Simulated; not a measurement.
**Run report: Rh, geometry relaxation (part 1 of 2)**

The run: geometry relaxation of Rh (2 atoms in the cell). Method and program: DFT, PBE, PAW with the program's default frozen-core files, scalar-relativistic, no spin polarisation.

The structure was built on a prototype by a generator; it need not be a known phase. Its volume is 0.43 times that of the source entry. It belongs to a series of runs on one base structure; here: hcp relaxed under pressure, PAW files. Figures and captions count atoms from 1; the log counts them from 0 in places.

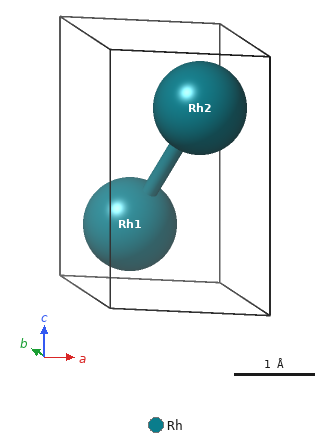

*The structure as given in the input (ball-and-stick view of the cell of the calculation, seen slightly off an axis; atoms are numbered from 1 in the order of the input). An atom can appear more than once, as a periodic image.*

Input:
```yaml
crystal:
  lattice:
    - [2.0485428662, 0.0, 0.0]
    - [-1.0242714331, 1.7740901629, 0.0]
    - [0.0, 0.0, 3.3186394432]
  atoms:
    - { symbol: Rh, position: [0.3333333333, 0.6666666667, 0.25] }
    - { symbol: Rh, position: [0.6666666667, 0.3333333333, 0.75] }
kpoints:
  mp_grid: { grid: [21, 21, 12] }
scf:
  occupations: { method: fermi_dirac, width: 0.08 }
hamiltonian:
  xc: pbe
  pseudopotentials: { kind: paw }
output:
  forces: true
  stress: true
  eigenvalues: true
relax:
  f_tol: 0.005
  max_steps: 40
  cell: { p_target: 1600.0, stress_tol: 0.8 }
```

Hardware: 1 thread of Arm Neoverse V1, 24 GiB of memory available, shared host.

Launched with:
```bash
dft run input.yaml --threads 1 --pin off --max-ram 3584MiB --backend cpu --events-out ev --progress --plain --runs-dir out
```

What the program printed:
```
Engine: dft, aarch64-unknown-linux-gnu
Pseudopotentials: kind: paw
Pseudopotential: Rh, paw, valence charge 17, recommended cutoff 420 eV (normal), Rh.paw
Functional definition: PBE
  parameter kappa = 0.804
  parameter beta = 0.06672455060314922
  exchange = pbe_x(kappa = kappa, mu = beta*pi^2/3)
  correlation = pbe_c(beta = beta)
Crystal: 2 atoms, lattice volume = 12.061 Å³
Basis set: ecut = 420 eV, 245 PW (Γ), exchange–correlation on 30×30×48 points (8 copies of the dense FFT grid, shifted against one another)
Bands: 21, of which v1, the nominal top of the filled ones, is band 17 counted from 1 (16 counted from 0)
Symmetry: 24 space group operations
Space group: P63/mmc (ITA 194), of the structure as read, at distance tolerance 2.3e-5 Å
k-points: 336 of 5292
Non-local potential: Rh, projectors of the file, l = 0: 3, l = 1: 2, l = 2: 2, l = 3: 1
PAW form: soft (Blöchl's): semilocal exchange-correlation on the pseudo side does not see the compensation charge
PAW one-centre angular grid: Rh, 590 points (default); XC on 64 Gauss nodes
Initial density: superposition of atomic densities (neutral atoms: chi_scale 0, normalization atom), corrected by the library's trained network
Initial wavefunctions: pseudopotential atomic-orbital guess
Functional: x = pbe(κ = 0.804, μ = 0.2195149727645171), c = pbe(β = 0.06672455060314922)
SCF iter   1: F=—  HF=-12782.678515 eV  |F-HF|=—  |Δ(HF+E_count)|=         —  Δρ=8.33e-1  dr2=4.26e1  ethr=1.77e-3  ⟨swp⟩=6.1  Hψ=35498  notcnv=0
preconditioner: auto → none  [metal: Δε(μ)=0.020 eV  Ē_g=36.429 eV  σ=0.080 eV  W_gap=0.06  n_scr=2 (ndim 8)  ℏωp=58.6 eV  f_vac=0.000  D(μ)=1.09/eV (n_scr^D=22)  sad-step TF]
SCF iter   2: F=—  HF=-12772.320872 eV  |F-HF|=—  |Δ(HF+E_count)|=    1.04e1  Δρ=4.79e-1  dr2=1.35e1  ethr=1.77e-3  ⟨swp⟩=3.4  Hψ=20334  notcnv=0
SCF iter   3: F=—  HF=-12768.049987 eV  |F-HF|=—  |Δ(HF+E_count)|=    4.27e0  Δρ=3.40e-2  dr2=3.68e-2  ethr=1.77e-3  ⟨swp⟩=4.1  Hψ=19332  notcnv=0  defer=1
SCF iter   4: F=—  HF=-12768.119932 eV  |F-HF|=—  |Δ(HF+E_count)|=   6.99e-2  Δρ=6.16e-3  dr2=2.03e-3  ethr=1.08e-4  ⟨swp⟩=2.0  Hψ=16568  notcnv=0  defer=3
SCF iter   5: F=—  HF=-12768.119339 eV  |F-HF|=—  |Δ(HF+E_count)|=   5.93e-4  Δρ=1.03e-3  dr2=6.42e-5  ethr=5.96e-6  ⟨swp⟩=2.0  Hψ=11751  notcnv=0  defer=3
SCF iter   6: F=—  HF=-12768.119339 eV  |F-HF|=—  |Δ(HF+E_count)|=   5.88e-7  Δρ=1.97e-4  dr2=2.15e-6  ethr=1.89e-7  ⟨swp⟩=2.0  Hψ=11484  notcnv=0  defer=3
SCF iter   7: F=-12768.119339 eV  HF=-12768.119339 eV  |F-HF|=4.60e-9  |Δ(HF+E_count)|=   4.62e-7  Δρ=2.23e-5  dr2=1.57e-8  ethr=2.94e-10  ⟨swp⟩=8.2  Hψ=40082  notcnv=0
SCF 1 converged in 7 iterations: F = -12768.119339 eV  dr2 = 1.57e-8
  greatest PAW one-centre occupation: 1.014 electrons in one spin orbital (limit 2), on the Rh atom at site 1 (counted from 0), in its partial waves of l = 1
relax step   1: F+E_penalty+E_count = -12768.11933889 eV  Δ(F+E_penalty+E_count) = +0.000e0 eV  max|allowed force component| = 7.401e-17 eV/Å  Δτ_max = 0.0000 Å  P = +1626.284 GPa  Ω = 12.061 Å³  (7 SCF iters, dr2 threshold 1.00e-7 eV, accepted)
Crystal: 2 atoms, lattice volume = 12.293 Å³
Initial density: handed on by an earlier stage of this run
Initial wavefunctions: those handed on with the density
iter 1 solved again at ethr=1.22e-5 eV; its pass at ethr=3.10e-3 eV (dr2=4.14e-3 eV) is discarded
SCF iter   1: F=—  HF=-12770.411249 eV  |F-HF|=—  |Δ(HF+E_count)|=         —  Δρ=8.11e-3  dr2=4.06e-3  ethr=1.22e-5  ⟨swp⟩=2.0  Hψ=43528  notcnv=0
preconditioner: auto → none  [metal: Δε(μ)=0.007 eV  Ē_g=34.646 eV  σ=0.080 eV  W_gap=0.02  n_scr=2 (ndim 8)  ℏωp=58.0 eV  f_vac=0.000  D(μ)=0.97/eV (n_scr^D=10)]
SCF iter   2: F=—  HF=-12770.410075 eV  |F-HF|=—  |Δ(HF+E_count)|=   1.17e-3  Δρ=2.04e-3  dr2=1.29e-4  ethr=1.19e-5  ⟨swp⟩=2.1  Hψ=11547  notcnv=0
SCF iter   3: F=—  HF=-12770.410176 eV  |F-HF|=—  |Δ(HF+E_count)|=   1.01e-4  Δρ=5.61e-4  dr2=4.82e-6  ethr=3.79e-7  ⟨swp⟩=2.1  Hψ=11843  notcnv=0
iter 4 did not close the SCF: its close was put off for the readings that it lacked (scf_convergence_deferred on its scf_iter line)
SCF iter   4: F=-12770.410194 eV  HF=-12770.410194 eV  |F-HF|=7.51e-9  |Δ(HF+E_count)|=   1.84e-5  Δρ=4.37e-5  dr2=6.79e-8  ethr=1.42e-8  ⟨swp⟩=2.6  Hψ=11430  notcnv=0
iter 5 did not close the SCF: its close was put off for the readings that it lacked (scf_convergence_deferred on its scf_iter line)
SCF iter   5: F=-12770.410194 eV  HF=-12770.410194 eV  |F-HF|=5.38e-10  |Δ(HF+E_count)|=   3.33e-9  Δρ=7.00e-6  dr2=1.69e-9  ethr=2.00e-10  ⟨swp⟩=2.5  Hψ=10971  notcnv=0
SCF iter   6: F=-12770.410194 eV  HF=-12770.410194 eV  |F-HF|=1.82e-12  |Δ(HF+E_count)|=  3.22e-10  Δρ=7.90e-7  dr2=1.36e-11  ethr=4.96e-12  ⟨swp⟩=2.1  Hψ=24070  notcnv=0
SCF 2 converged in 6 iterations: F = -12770.410194 eV  dr2 = 1.36e-11
  greatest PAW one-centre occupation: 1.013 electrons in one spin orbital (limit 2), on the Rh atom at site 1 (counted from 0), in its partial waves of l = 1
relax step   2: F+E_penalty+E_count = -12770.41019448 eV  Δ(F+E_penalty+E_count) = -2.291e0 eV  max|allowed force component| = 3.701e-17 eV/Å  Δτ_max = 0.0000 Å  P = +1524.687 GPa  Ω = 12.293 Å³  energy of the carried Pulay correction = -1.624e-3 eV  (6 SCF iters, dr2 threshold 2.00e-7 eV, rejected (line search))
Crystal: 2 atoms, lattice volume = 12.128 Å³
iter 1 solved again at ethr=5.13e-6 eV; its pass at ethr=3.10e-3 eV (dr2=1.74e-3 eV) is discarded
SCF iter   1: F=—  HF=-12768.808278 eV  |F-HF|=—  |Δ(HF+E_count)|=         —  Δρ=5.33e-3  dr2=1.88e-3  ethr=5.13e-6  ⟨swp⟩=2.1  Hψ=41458  notcnv=0
preconditioner: auto → none  [metal: Δε(μ)=0.007 eV  Ē_g=34.888 eV  σ=0.080 eV  W_gap=0.02  n_scr=2 (ndim 8)  ℏωp=58.4 eV  f_vac=0.000  D(μ)=0.95/eV (n_scr^D=10)]
SCF iter   2: F=—  HF=-12768.807742 eV  |F-HF|=—  |Δ(HF+E_count)|=   5.35e-4  Δρ=1.12e-3  dr2=5.19e-5  ethr=5.13e-6  ⟨swp⟩=2.0  Hψ=11491  notcnv=0
SCF iter   3: F=—  HF=-12768.807801 eV  |F-HF|=—  |Δ(HF+E_count)|=   5.81e-5  Δρ=2.86e-4  dr2=1.51e-6  ethr=1.53e-7  ⟨swp⟩=2.0  Hψ=11819  notcnv=0
SCF iter   4: F=—  HF=-12768.807809 eV  |F-HF|=—  |Δ(HF+E_count)|=   8.06e-6  Δρ=3.35e-5  dr2=3.82e-8  ethr=4.44e-9  ⟨swp⟩=2.4  Hψ=12373  notcnv=0
iter 5 did not close the SCF: its close was put off for the readings that it lacked (scf_convergence_deferred on its scf_iter line)
SCF iter   5: F=-12768.807809 eV  HF=-12768.807809 eV  |F-HF|=1.93e-10  |Δ(HF+E_count)|=   9.64e-9  Δρ=3.01e-6  dr2=3.82e-10  ethr=1.12e-10  ⟨swp⟩=2.9  Hψ=13298  notcnv=0
SCF iter   6: F=-12768.807809 eV  HF=-12768.807809 eV  |F-HF|=3.64e-12  |Δ(HF+E_count)|=  1.27e-10  Δρ=8.04e-7  dr2=1.70e-11  ethr=1.12e-12  ⟨swp⟩=2.6  Hψ=26448  notcnv=0
SCF 3 converged in 6 iterations: F = -12768.807809 eV  dr2 = 1.70e-11
relax step   3: F+E_penalty+E_count = -12768.80780862 eV  Δ(F+E_penalty+E_count) = -6.885e-1 eV  max|allowed force component| = 9.252e-18 eV/Å  Δτ_max = 0.0000 Å  P = +1595.655 GPa  Ω = 12.128 Å³  energy of the carried Pulay correction = -4.679e-4 eV  (6 SCF iters, accepted)
Crystal: 2 atoms, lattice volume = 12.120 Å³
iter 1 solved again at ethr=2.27e-8 eV; its pass at ethr=3.10e-3 eV (dr2=7.71e-6 eV) is discarded
SCF iter   1: F=—  HF=-12768.730115 eV  |F-HF|=—  |Δ(HF+E_count)|=         —  Δρ=3.71e-4  dr2=6.45e-6  ethr=2.27e-8  ⟨swp⟩=3.2  Hψ=39563  notcnv=0
preconditioner: auto → none  [metal: Δε(μ)=0.008 eV  Ē_g=34.890 eV  σ=0.080 eV  W_gap=0.02  n_scr=2 (ndim 8)  ℏωp=58.4 eV  f_vac=0.000  D(μ)=0.95/eV (n_scr^D=10)]
SCF iter   2: F=—  HF=-12768.730121 eV  |F-HF|=—  |Δ(HF+E_count)|=   6.69e-6  Δρ=1.21e-4  dr2=3.56e-7  ethr=1.90e-8  ⟨swp⟩=2.6  Hψ=11928  notcnv=0
iter 3 did not close the SCF: its close was put off for the readings that it lacked (scf_convergence_deferred on its scf_iter line)
SCF iter   3: F=-12768.730121 eV  HF=-12768.730121 eV  |F-HF|=1.94e-8  |Δ(HF+E_count)|=   1.04e-7  Δρ=3.02e-5  dr2=1.40e-8  ethr=1.05e-9  ⟨swp⟩=2.5  Hψ=12969  notcnv=0
iter 4 did not close the SCF: its close was put off for the readings that it lacked (scf_convergence_deferred on its scf_iter line)
SCF iter   4: F=-12768.730121 eV  HF=-12768.730121 eV  |F-HF|=7.09e-11  |Δ(HF+E_count)|=   2.01e-8  Δρ=1.93e-6  dr2=1.31e-10  ethr=4.13e-11  ⟨swp⟩=2.0  Hψ=8558  notcnv=0
iter 5 did not close the SCF: its close was put off for the readings that it lacked (scf_convergence_deferred on its scf_iter line)
SCF iter   5: F=-12768.730121 eV  HF=-12768.730121 eV  |F-HF|=3.64e-12  |Δ(HF+E_count)|=  8.00e-11  Δρ=3.57e-7  dr2=4.00e-12  ethr=1.00e-12  ⟨swp⟩=2.1  Hψ=9520  notcnv=0
SCF iter   6: F=-12768.730121 eV  HF=-12768.730121 eV  |F-HF|=0.00e0  |Δ(HF+E_count)|=  3.64e-12  Δρ=3.08e-8  dr2=6.91e-14  ethr=1.00e-12  ⟨swp⟩=1.1  Hψ=15527  notcnv=0
SCF 4 converged in 6 iterations: F = -12768.730121 eV  dr2 = 6.91e-14
relax step   4: F+E_penalty+E_count = -12768.73012147 eV  Δ(F+E_penalty+E_count) = +7.769e-2 eV  max|allowed force component| = 7.401e-17 eV/Å  Δτ_max = 0.0000 Å  P = +1599.006 GPa  Ω = 12.120 Å³  energy of the carried Pulay correction = -4.107e-4 eV  (6 SCF iters, dr2 threshold 2.00e-7 eV, accepted)
Crystal: 2 atoms, lattice volume = 12.118 Å³
iter 1 solved again at ethr=1.68e-9 eV; its pass at ethr=3.10e-3 eV (dr2=5.70e-7 eV) is discarded
SCF iter   1: F=—  HF=-12768.707284 eV  |F-HF|=—  |Δ(HF+E_count)|=         —  Δρ=9.18e-5  dr2=4.71e-7  ethr=1.68e-9  ⟨swp⟩=3.1  Hψ=39933  notcnv=0
preconditioner: auto → none  [metal: Δε(μ)=0.043 eV  Ē_g=34.895 eV  σ=0.080 eV  W_gap=0.13  n_scr=2 (ndim 8)  ℏωp=58.4 eV  f_vac=0.000  D(μ)=0.95/eV (n_scr^D=10)]
iter 2 did not close the SCF: its close was put off for the readings that it lacked (scf_convergence_deferred on its scf_iter line)
SCF iter   2: F=-12768.707292 eV  HF=-12768.707292 eV  |F-HF|=7.79e-9  |Δ(HF+E_count)|=   8.22e-6  Δρ=2.52e-5  dr2=1.99e-8  ethr=1.38e-9  ⟨swp⟩=2.4  Hψ=11777  notcnv=0
iter 3 did not close the SCF: its close was put off for the readings that it lacked (scf_convergence_deferred on its scf_iter line)
SCF iter   3: F=-12768.707292 eV  HF=-12768.707292 eV  |F-HF|=1.67e-9  |Δ(HF+E_count)|=   9.12e-9  Δρ=6.37e-6  dr2=7.31e-10  ethr=5.85e-11  ⟨swp⟩=2.7  Hψ=12974  notcnv=0
iter 4 did not close the SCF: its close was put off for the readings that it lacked (scf_convergence_deferred on its scf_iter line)
SCF iter   4: F=-12768.707292 eV  HF=-12768.707292 eV  |F-HF|=7.28e-12  |Δ(HF+E_count)|=   1.74e-9  Δρ=4.72e-7  dr2=8.27e-12  ethr=2.15e-12  ⟨swp⟩=2.1  Hψ=8908  notcnv=0
iter 5 did not close the SCF: its close was put off for the readings that it lacked (scf_convergence_deferred on its scf_iter line)
SCF iter   5: F=-12768.707292 eV  HF=-12768.707292 eV  |F-HF|=0.00e0  |Δ(HF+E_count)|=  7.28e-12  Δρ=9.35e-8  dr2=2.93e-13  ethr=1.00e-12  ⟨swp⟩=1.0  Hψ=7062  notcnv=0
SCF iter   6: F=-12768.707292 eV  HF=-12768.707292 eV  |F-HF|=1.82e-12  |Δ(HF+E_count)|=    0.00e0  Δρ=1.46e-8  dr2=1.74e-14  ethr=1.00e-12  ⟨swp⟩=1.1  Hψ=15505  notcnv=0
SCF 5 converged in 6 iterations: F = -12768.707292 eV  dr2 = 1.74e-14
relax step   5: F+E_penalty+E_count = -12768.70729217 eV  Δ(F+E_penalty+E_count) = +2.283e-2 eV  max|allowed force component| = 5.551e-17 eV/Å  Δτ_max = 0.0000 Å  P = +1599.998 GPa  Ω = 12.118 Å³  energy of the carried Pulay correction = -3.941e-4 eV  (6 SCF iters, dr2 threshold 2.00e-7 eV, accepted)
Initial wavefunctions: pseudopotential atomic-orbital guess (no wavefunctions were taken with the density)
iter 1 solved again at ethr=1.05e-8 eV; its pass at ethr=3.10e-3 eV (dr2=3.56e-6 eV) is discarded
```

The run behind this (2 atoms in its input) took 39 s of wall time on one thread of Arm Neoverse V1. The machine was shared, and the program was a development build.
